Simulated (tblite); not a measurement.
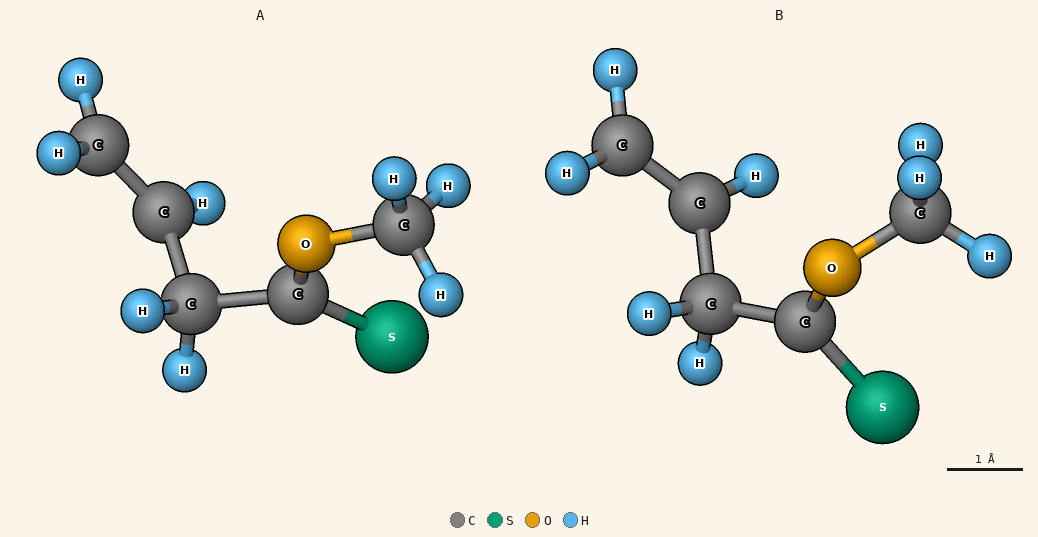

Two geometries of C₅H₈OS, drawn at one scale. One is the start of a relaxation, the other its converged end. The picture is a ball-and-stick view, seen at a tilt.

All numbers below come from GFN2-xTB geometry optimisation, gas phase (tblite 0.8.0). 

Q: Which of the two is the end point?

A: Structure A is the relaxed one. The atom that moves furthest after the best rigid fit is the S atom (1.13 Å). Largest moves by element: S 1.13 Å, H 0.84 Å, C 0.44 Å, O 0.38 Å. Some distances before and after: C–O 1.389 → 1.324 Å, C–C 1.453 → 1.504 Å, C–H 1.135 → 1.087 Å, C–H 1.108 → 1.081 Å. Among the angles between lasting bonds that change: C–C–O 123.7° → 112.7°, H–C–H 102.4° → 110.6°, C–O–C 125.2° → 118.1°. Groups turn about C–O by about 55°, C–C by about 20°. After 87 geometry steps the energy has fallen by 80.3 kJ/mol.
